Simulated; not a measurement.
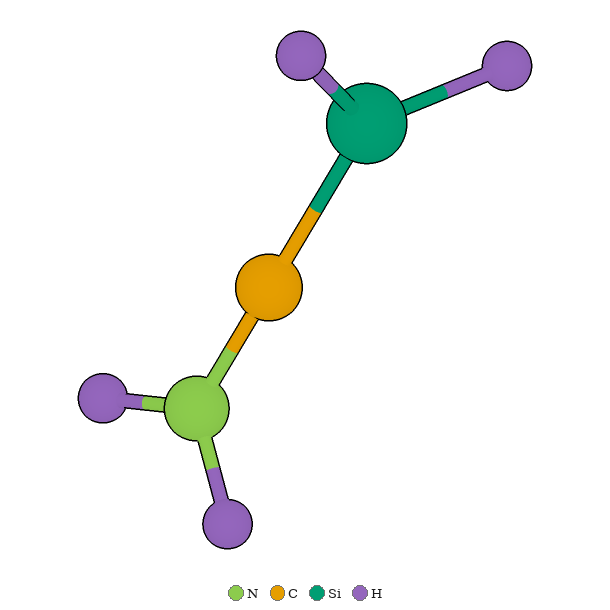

Figure made from data computed with an electronic-structure code.

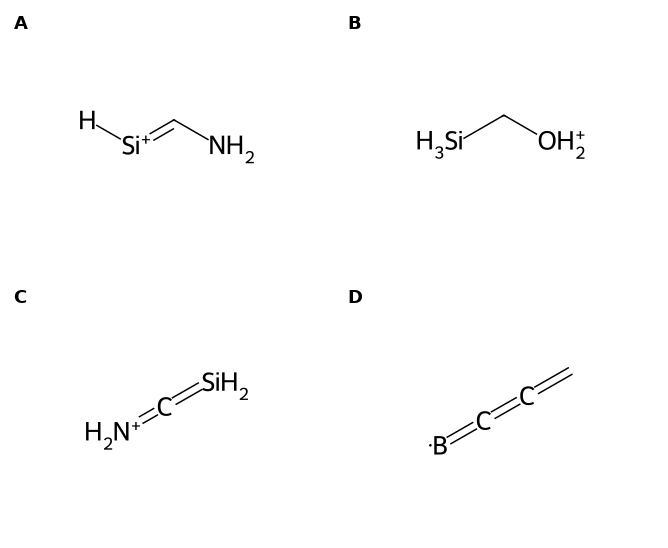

**Which structural formula matches the 3D model?**

C, `[NH2+]=C=[SiH2]`.

Cost: 4 timed runs behind this (inputs of 6 to 10 atoms) took 16 to 27 s of wall time each, on 2 threads of Arm Neoverse V1 or Arm Neoverse V2. The hosts were shared, so the times are rough. The program was a development build.
